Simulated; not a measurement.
# NaCdCl3 (model cell, started as cubic perovskite with Cd in the octahedra): following an unstable mode, part 3 of 3

Wanted: the energy along a soft mode of NaCdCl3 (model cell, started as cubic perovskite with Cd in the octahedra) and the structure at the end.

DFT r2SCAN, scalar-relativistic, plane waves, PAW; PAW set soft_1.

So far. Step 5 (Energy along the mode, all amplitudes (two of the runs …): The lowest of the steps tried is the last one, at 0.6 Å, 26.8 meV/atom below the parent; the bottom of the well need not coincide with a step. Step 7 (The new phase in its own primitive cell): The largest force component left is 0.29 meV/Å and the pressure is 0.002 GPa, within the tolerances set. The cell now holds 28.48 Å³/atom. The relaxed cell has a = 5.211, c = 5.245 Å (conventional setting).

The structure was built from a prototype and need not be the compound's stable phase.

## Step 8: Modes of the new phase, k-mesh 4×4×4

A relaxed structure may still be a saddle point, so its zone-centre modes are computed. The response to a homogeneous field gives the Born charges and the dielectric tensor.

Input file input.yaml:

```yaml
crystal:
  lattice:
    - [5.2106729969, 0.0, 0.0]
    - [0.0, 5.2106729969, 0.0]
    - [0.0, 0.0, 5.2445508577]
  atoms:
    - { symbol: Na, position: [0.0, 0.0, 0.7893444014] }
    - { symbol: Cd, position: [0.5, 0.5, 0.5093404736] }
    - { symbol: Cl, position: [0.5, 0.0, 0.5672872212] }
    - { symbol: Cl, position: [0.5, 0.5, 0.0286153821] }
    - { symbol: Cl, position: [0.0, 0.5, 0.5672872212] }
kpoints:
  mp_grid: { grid: [4, 4, 4] }
hamiltonian:
  xc: r2scan
  pseudopotentials: { kind: paw, paw: { folder: soft_1 } }
scf:
  occupations: { method: fixed }
output:
  eigenvalues: true
phonons:
  method: dfpt
  dielectric: true
  rigid_motions: translations
```

Launch:

```
$ dft run input.yaml --threads 4 --pin off --max-ram 16384MiB --backend cpu --events-out ev --progress --plain --runs-dir out
```

Numbers of over 12 decimals in the logs are rounded to 6 here.

The log of the run:

```text
[...]
Crystal: 5 atoms, lattice volume = 142.395 Å³
Basis set: ecut = 500 eV, 3711 PW (Γ), exchange–correlation on 400×400×400 points (1000 copies of the dense FFT grid, shifted against one another)
Bands: 30, of which v1, the nominal top of the filled ones, is band 25 counted from 1 (24 counted from 0)
Symmetry: 8 space group operations
k-points: 36 of 64 (irreducible under 1 space group operation, time reversal used)
[...]
SCF iter   1: F=—  HF=-13017.239420 eV  |F-HF|=—  |Δ(HF+E_count)|=         —  Δρ=6.65e-2  dr2=5.54e0  dr2_τ=1.36e-2  ethr=3.10e-3  ⟨swp⟩=5.0  Hψ=4047  notcnv=0  defer=105
[...]
SCF iter  11: F=-13015.135786 eV  HF=-13015.135786 eV  |F-HF|=8.55e-11  |Δ(HF+E_count)|=   1.50e-9  Δρ=1.31e-7  dr2=3.81e-11  dr2_τ=2.95e-12  ethr=1.00e-12  ⟨swp⟩=17.8  Hψ=8651  notcnv=0
SCF 1 converged in 11 iterations: F = -13015.135786 eV  dr2 = 3.81e-11
[...]
── the response to a field inside a basis, on 4×4×4 k-points: an SCF that follows is theirs, and a resumed run solves both again ──
Bands: 26, of which v1, the nominal top of the filled ones, is band 25 counted from 1 (24 counted from 0)
k-points: 6 of 64 (time reversal used)
[...]
Eigensolver: Dense (6 Hₖ)
SCF iter   1: F=—  HF=-13015.091408 eV  |F-HF|=—  |Δ(HF+E_count)|=         —  Δρ=3.33e-4  dr2=3.16e-5  dr2_τ=3.37e-5  ethr=1.00e-1
[...]
SCF iter   4: F=-13015.091461 eV  HF=-13015.091461 eV  |F-HF|=2.58e-9  |Δ(HF+E_count)|=   1.07e-7  Δρ=4.72e-6  dr2=4.42e-8  dr2_τ=2.74e-9  ethr=6.12e-10
SCF 1 converged in 4 iterations: F = -13015.091461 eV  dr2 = 4.42e-8
[...]
WARN: field response: ε∞ stands inside a basis, on 4×4×4 points; the force constants stand on the 4×4×4 k-mesh, whose period is 13.00 times the interband length at k = (0.0000, 0.0000, 0.0000), direct gap 2.949 eV, under 14: take them and everything formed from them as unconverged, and compare with a denser kpoints.mp_grid
SCF converged after 11 iterations
Free energy (F): -13015.135786 eV
[...]
Internal energy: -13015.135786 eV  (E = F + TS)
E sigma→0 (E₀):  -13015.135786 eV
Fermi energy:    1.415274 eV
[...]
--- Band table (eV; the first three rows and the last of 36) ---
  k-point 0: bands = [... 21 lower, 0.4177, 0.6585, 0.9721, 0.9721, 3.9206, 6.6238, 9.9265, 10.7273, ... 1 higher]
  k-point 1: bands = [... 21 lower, 0.2620, 0.3625, 0.8851, 0.8851, 4.9945, 7.1398, 9.5724, 10.9360, ... 1 higher]
  k-point 2: bands = [... 21 lower, 0.2253, 0.3087, 0.7903, 0.7903, 6.4217, 8.2241, 8.5355, 10.6875, ... 1 higher]
  k-point 35: bands = [... 21 lower, 1.1327, 1.3187, 1.3187, 1.4153, 7.5851, 8.4596, 8.4991, 8.4991, ... 1 higher]
[...]
k mesh reduced under 1 symmetry operation, with k and −k counted as one. Each operation leaves every solved perturbation unchanged. A smaller set is not considered because the functional reads the kinetic-energy density
  ASR residual: 2.252e-4 → 0.000e0 eV/Å²; symmetrization residual: 1.363e-5 eV/Å²
  ASR residual per site (eV/Å²): 2.25e-4 2.08e-5 5.62e-5 8.76e-5 5.62e-5
[...]
ε∞ (high-frequency dielectric tensor):
        2.805794     0.000000    -0.000000
        0.000000     2.805794     0.000000
       -0.000000     0.000000     2.835813
  ε⁰ (static dielectric tensor: ions relaxed, cell fixed):
       22.706928     0.000000    -0.000000
        0.000000    22.706928     0.000000
       -0.000000     0.000000     8.081740
  ε⁰ − ε∞ (ionic part):
       19.901134     0.000000    -0.000000
        0.000000    19.901134     0.000000
       -0.000000     0.000000     5.245927
  softest optical mode at Γ: 29.36 cm⁻¹; the repairs (sum rule, projections) moved no ω² at Γ by more than (2.25 cm⁻¹)²
  Born effective charges Z* (e; rows j = field, columns β = displacement):
    site 0:
         1.23446    0.00000   -0.00000
         0.00000    1.23446    0.00000
        -0.00000    0.00000    0.94259
    site 1:
         2.56855    0.00000   -0.00000
         0.00000    2.56855    0.00000
         0.00000    0.00000    2.72272
    site 2:
        -0.93184    0.00000    0.00000
         0.00000   -2.09702    0.00000
         0.00000    0.00000   -0.69748
    site 3:
        -0.77415    0.00000    0.00000
         0.00000   -0.77415    0.00000
         0.00000    0.00000   -2.27035
    site 4:
        -2.09702    0.00000   -0.00000
         0.00000   -0.93184    0.00000
        -0.00000    0.00000   -0.69748
  Z* charge neutrality: 2.150e-3 e pre-enforcement
  solved inside a basis spanned on kpoints, on 4×4×4 k-points, its susceptibility summed on 8×8×8: ε∞ is read to err by 5.6e-3, Z* by 2.2e-2 e (field_mesh: kpoints solves on kpoints); Z* is corrected for what the basis lacks
  optical modes at Γ without the LO–TO term, one row a degenerate level:
      ω (cm⁻¹)  modes    IR ((D/Å)²/amu)
         29.36      2             1.8350
         74.61      1             0.2143
         81.23      2             1.1174
         81.68      1             0.0000
        103.34      1             2.7213
        138.19      2             5.1225
        242.68      2             5.3256
        246.76      1             3.4651
  optical modes at Γ + LO–TO along q̂ = [1.0000, 0.0000, 0.0000]:
      ω (cm⁻¹)  modes    IR ((D/Å)²/amu)
         29.36      1             0.9175
         50.94      1             0.1001
         74.61      1             0.2143
         81.23      1             0.5587
         81.68      1             0.0000
         90.53      1             0.1357
        103.34      1             2.7213
        138.19      1             2.5613
[...]
optical modes at Γ + LO–TO along q̂ = [0.0000, 1.0000, 0.0000]:
      ω (cm⁻¹)  modes    IR ((D/Å)²/amu)
[...]
174.39      1             1.3862
        242.68      1             2.6628
        246.76      1             3.4651
        282.87      1             5.0783
  optical modes at Γ + LO–TO along q̂ = [0.0000, 0.0000, 1.0000]:
      ω (cm⁻¹)  modes    IR ((D/Å)²/amu)
         29.36      2             1.8350
         76.35      1             0.0112
         81.23      2             1.1174
         81.68      1             0.0000
        138.19      2             5.1225
        145.08      1             1.2627
        242.68      2             5.3256
        289.94      1             5.1269
```

Wall time 5.6 min (4 threads of Arm Neoverse V2, shared host); peak memory 13 GiB; 22 min of CPU time.

Numbers from this step:

```
sum-rule residual before enforcement                    : 2.25e-4 eV/Å²
miss of the charge sum rule                             : 0.002150 e
estimated error of the dielectric tensor                : 0.005580
estimated error of the Born charges                     : 0.02235 e
point group                                             : 4mm
highest optical mode at the zone centre (no LO-TO term) : 246.8 cm⁻¹
lowest optical zone-centre mode                         : 29.36 cm⁻¹
mean high-frequency dielectric constant                 : 2.816
largest Born charge (third of the trace)                : 2.620 e
mean static dielectric constant                         : 17.83
top of the zone-centre spectrum with the field          : 289.9 cm⁻¹
```

Without the LO-TO term. Patterns of degenerate modes are one choice out of their space. The modes at Γ (shares of kinetic energy by element, %):

```
mode  frequency (cm⁻¹)  symmetry  Na %  Cd %  Cl %
   1               0.0  acoustic    10    46    44
   2               0.0  acoustic    10    46    44
   3               0.0  acoustic    10    46    44
   4              29.4         E    21     0    78
   5              29.4         E    21     0    78
   6              74.6        A1    33    39    29
   7              81.2         E    18    43    39
   8              81.2         E    18    43    39
   9              81.7        B1     0     0   100
  10             103.3        A1    58     4    38
  11             138.2         E    51     0    49
  12             138.2         E    51     0    49
  13             242.7         E     0    10    90
  14             242.7         E     0    10    90
  15             246.8        A1     0    11    89
```

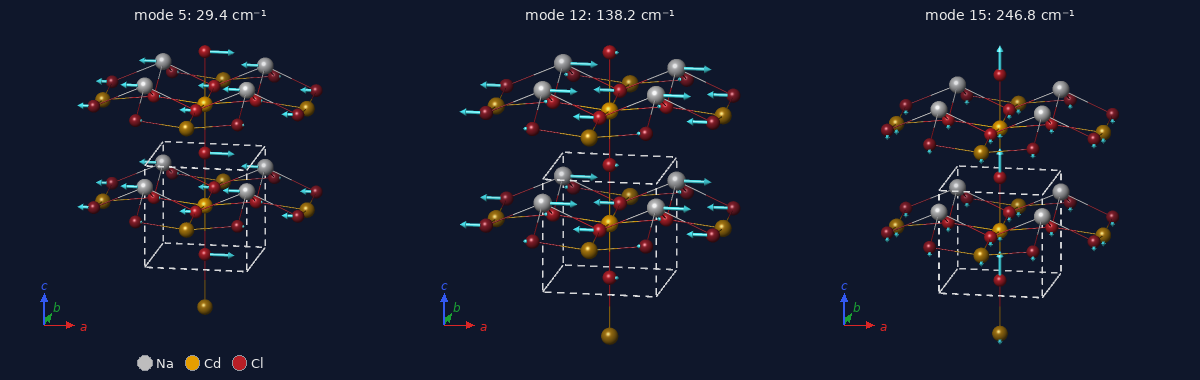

Displacement patterns of modes 5, 12 and 15 at Γ; arrows are exaggerated. 1×1×2 cells are drawn. Some periodic images of atoms are drawn too.

Optical modes at the zone centre, without and with the macroscopic field of the longitudinal modes; each column is sorted by frequency, so a row need not hold one and the same mode. Modes with and without the field, by row:

```
rank among optical modes  no field (cm⁻¹)  q along (1, 0, 0) (cm⁻¹)  q along (0, 0, 1) (cm⁻¹)
                       1             29.4                      29.4                      29.4
                       2             29.4                      50.9                      29.4
                       3             74.6                      74.6                      76.3
                       4             81.2                      81.2                      81.2
                       5             81.2                      81.7                      81.2
                       6             81.7                      90.5                      81.7
                       7            103.3                     103.3                     138.2
                       8            138.2                     138.2                     138.2
                       9            138.2                     174.4                     145.1
                      10            242.7                     242.7                     242.7
                      11            242.7                     246.8                     242.7
                      12            246.8                     282.9                     289.9
```

Born charge (rows field, columns displacement) (e), principal values of the symmetric part by kind of site:

```
atom  atoms with these values    low  middle   high   mean
 Na1                        1   0.94    1.23   1.23   1.14
 Cd2                        1   2.57    2.57   2.72   2.62
 Cl3                        2  -2.10   -0.93  -0.70  -1.24
 Cl4                        1  -2.27   -0.77  -0.77  -1.27
```

In full for Cl3:

```
-0.93  0.00  0.00
 0.00 -2.10  0.00
 0.00  0.00 -0.70
```

High-frequency dielectric tensor:

```
2.81 0.00 0.00
0.00 2.81 0.00
0.00 0.00 2.84
```

Static dielectric tensor (ions relaxed, fixed cell):

```
22.71  0.00  0.00
 0.00 22.71  0.00
 0.00  0.00  8.08
```

Transverse modes. Infrared lines, with heights relative to the strongest:

```
position (cm⁻¹)  relative intensity
             29                  34
             75                 4.0
             81                  21
             82                 0.0
            103                  51
            138                  96
            243                 100
            247                  65
```

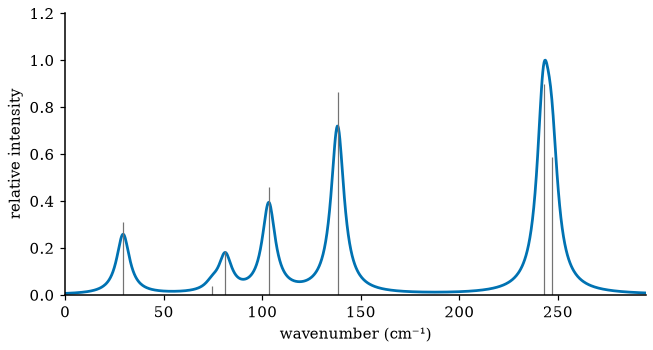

The infrared spectrum, broadened with Lorentzians of width 8 cm⁻¹; bars mark the lines.

Before it was imposed, the acoustic sum rule was missed by 2.3e-4 eV/Å² and the charge sum rule by 0.0022 e. Small misses are needed for a sound result but don't prove that mesh and cutoff are converged. The lowest optical mode is real, 29.4 cm⁻¹.

The log warns of the k mesh: “the force constants stand on the 4×4×4 k-mesh, whose period is 13.00 times the interband length at k = (0.0000, 0.0000, 0.0000), direct gap 2.949 eV, under 14: take them and everything formed from them as unconverged”.

## Step 9: Results

```
unstable mode of the parent                                                      : q = (0, 0, 0), 93i cm⁻¹
depth at the lowest point sampled                                                : 26.8 meV/atom
largest atomic shift at that point                                               : 0.6 Å
space group reached (within 0.01 Å)                                              : P4mm
energy gained over the parent (first relaxation, on the mesh of the frozen mode) : 48.5 meV/atom
volume per atom, phase reached                                                   : 28.5 Å³
gap on the k-mesh, phase reached                                                 : 2.51 eV
lowest optical zone-centre mode, phase reached                                   : 29.4 cm⁻¹
highest optical mode at the zone centre (no LO-TO term), phase reached           : 247 cm⁻¹
```

In words: Along this mode the structure falls into P4mm, 48.5 meV/atom below the parent. At the parent's cell the well is 26.83 meV/atom deep on the steps tried, with its lowest point at a shift of 0.6 Å. That is the last step tried, so the steps alone don't bracket the bottom of the well. Relaxing atoms and cell changes the gain by +21.66 meV/atom against the lowest step (energies at zero smearing). The new phase has no imaginary mode at the zone centre of its cell; other wavevectors were not checked. Of the 6 patterns followed to their end from this parent, this one ends 77.4 meV/atom above the lowest, Imma. Each path keeps the symmetry of its pattern, so a lower phase may lie along a pattern not tried. With the field response the log warns that the k mesh is coarse for the force constants too, so the frequencies may not be converged. The starting cell was built on a prototype and not taken from a measurement, so the phase need not exist.

[Logs are printed without paths, hosts, clocks, repeated set-up lines and the standing remarks that a program may print on its own settings, such as how far it seeks lower states.]

[Hosts, paths, dates, database ids (printed as entryN), source tags and the programs' standing remarks are cut or masked in the printed files.]
